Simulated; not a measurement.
# Random alloy of the monoclinic HfO2-TiO2 line, x = 0.0625 (96 atoms), relaxed: mesh and functional compared

Which bonds does the relaxation leave, and how do the Kohn-Sham gap, forces and pressure change with k-mesh and functional?

Calculated with an electronic-structure code: Kohn-Sham DFT, PBE, PAW (set soft_2), plane waves; cutoff 420 eV, k-mesh 2×2×2, fermi-dirac smearing of 0.025 eV.

**The cell**

The cell holds 96 atoms: 30 Hf, 64 O and 2 Ti. Its edges and angles: a = 10.248 Å, b = 10.347 Å, c = 10.606 Å, α = 90.0°, β = 99.6°, γ = 90.0°. It derives from HfO2 (monoclinic HfO2-TiO2) and TiO2, repeated 2×2×2. Monoclinic HfO2-TiO2: 96 atoms, 2 of 32 Hf sites given to Ti at random, cell and internal coordinates interpolated linearly between the end members (Vegard's rule); not relaxed, displaced by a Gaussian of 0.02 Å. Lattice constants are starting values near those of PBE.

Cell and atoms were relaxed with PBE. The walk converged after 11 steps by the program's count, with a largest force component of 0.00266 eV/Å; it began at an r.m.s. force component of 0.49 eV/Å. The edges went from 10.248, 10.347, 10.606 to 10.291, 10.390, 10.684 Å, and the volume from 11.551 to 11.730 Å³ an atom (+1.5 %).

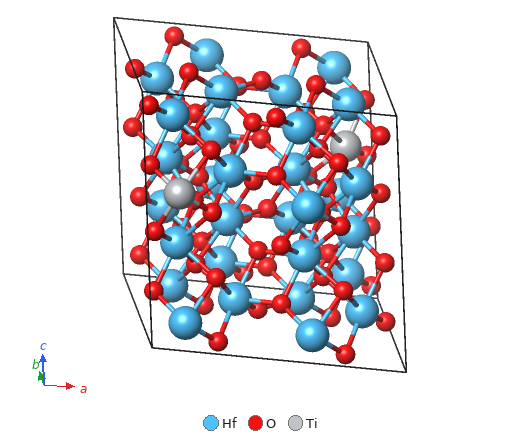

The relaxed cell.

The input of the reference single point:

```yaml
crystal:
  lattice:
    - [10.29054, 0.003, -0.0106]
    - [0.00303, 10.39031, 0.00091]
    - [-1.78706, 0.0004, 10.53336]
  atoms:
    - { symbol: Hf, position: [0.13709, 0.02071, 0.10442] }
    - { symbol: Hf, position: [0.36206, 0.27185, 0.14742] }
    - { symbol: Hf, position: [0.36405, 0.47913, 0.39803] }
    - { symbol: Hf, position: [0.13762, 0.22711, 0.35807] }
    [... 90 atom lines left out ...]
    - { symbol: O, position: [0.77354, 0.61881, 0.76357] }
    - { symbol: O, position: [0.72345, 0.87182, 0.98612] }
kpoints:
  mp_grid: { grid: [2, 2, 2] }
hamiltonian:
  xc: pbe
scf:
  occupations: { method: fermi_dirac, width: 0.025 }
output:
  forces: true
  stress: true
  populations: true
  dos:
    method: { smearing: { sigma: 0.08 } }
    de: 0.05
    projected: { site_lists: { Hf: [Hf], O: [O], Ti: [Ti] } }
  eigenvalues: true
  write_density: true
  write_potential: true
  volumetric_format: npy
```

**Bonds after relaxation**

Bonds by pair of elements; cutoffs follow the first minimum of g(r), held within bounds set by covalent radii, and pairs that aren't listed don't count as bonded:

| pair A-B | cutoff (Å) | bonds | mean length (Å) | spread (Å) | shortest (Å) | B about A | A about B |
| --- | --- | --- | --- | --- | --- | --- | --- |
| O-Hf | 2.82 | 210 | 2.16 | 0.08 | 2.03 | 3.28 | 7 |
| O-Ti | 2.77 | 14 | 2.11 | 0.166 | 1.86 | 0.219 | 7 |

How many atoms have how many bonded neighbours:

| element | mean | 3 | 4 | 7 |
| --- | --- | --- | --- | --- |
| Hf | 7 | 0 | 0 | 30 |
| O | 3.5 | 32 | 32 | 0 |
| Ti | 7 | 0 | 0 | 2 |

**Levels of theory**

Single points at the relaxed geometry:

| functional | k-mesh | Kohn-Sham gap (eV) | pressure (GPa) | r.m.s. force component (eV/Å) | SCF cycles | time |
| --- | --- | --- | --- | --- | --- | --- |
| PBE | 2×2×2 | 2.701 | -0.01 | 0.001 | 11 | 12 s |
| PBE | 3×3×2 | 2.701 | -0.01 | 0.001 | 11 | 16 s |
| PBE | 1×1×1 | 2.702 | 0.02 | 0.007 | 11 | 5.1 s |
| HSE06 | 1×1×1 | 4.280 | -5.67 | 0.096 | 24 | 76 s |
| r2SCAN | 2×2×2 | 3.046 | -5.53 | 0.043 | 11 | 19 s |
| PBEsol | 2×2×2 | 2.680 | -7.15 | 0.041 | 11 | 12 s |

The gap is that between the highest filled and lowest empty Kohn-Sham level on the run's k-points. Cutoffs: 420 eV for PBE, HSE06 and PBEsol; 500 eV for r2SCAN.

**Findings**

The Kohn-Sham gap is 2.70 eV with PBE on the 2×2×2 mesh and 2.70 eV on 3×3×2. On the 1×1×1 mesh HSE06 changes the gap by +1.58 eV against PBE. Carrying that shift over to the 3×3×2 mesh gives 2.70 + 1.58 = 4.28 eV, an estimate that takes the shift to be alike at all k-points. On the reference's mesh the gap changes with r2SCAN by +0.34 eV and PBEsol by -0.02 eV. Against the reference the pressure changes with r2SCAN by -5.5 GPa and PBEsol by -7.1 GPa; a negative change means a smaller volume than PBE would take. The denser mesh moves the energy by -0.0 meV/atom and the pressure by -0.00 GPa.

Limits: All single points share the geometry relaxed with PBE. One random arrangement of the atoms on their sites. Spin–orbit coupling is left out, which matters for the levels of the heavy elements. In some runs the program notes that it cut back its plan to fit the GPU's memory, the exchange threshold is loose for the stress and the SCF threshold is loose for the stress.

Wall times in the study that this comes from, which may hold more runs than are used here (Hf15TiO32, 96 atoms), all on 1 × NVIDIA H100 80GB HBM3 with 5 threads of AMD EPYC 7R13 (Zen 3), shared host:

| run | level | k-mesh | cutoff | wall time |
| --- | --- | --- | --- | --- |
| SCF | PBE | 2×2×2 | 420 eV | 6.1 s |
| cell relaxation | PBE | 2×2×2 | 420 eV | 60 s |
| SCF and DOS | PBE | 2×2×2 | 420 eV | 12 s |
| SCF and DOS | PBE | 3×3×2 | 420 eV | 16 s |
| SCF and DOS | PBE | 1×1×1 | 420 eV | 5.1 s |
| SCF and DOS | HSE06 | 1×1×1 | 420 eV | 76 s |
| SCF and DOS | r2SCAN | 2×2×2 | 500 eV | 19 s |
| SCF and DOS | PBEsol | 2×2×2 | 420 eV | 12 s |

[Logs are printed without paths, hosts, clocks, repeated set-up lines and the standing remarks that a program may print on its own settings, such as how far it seeks lower states.]

[Hosts, paths, dates, database ids (printed as entryN), source tags and the programs' standing remarks are cut or masked in the printed files.]
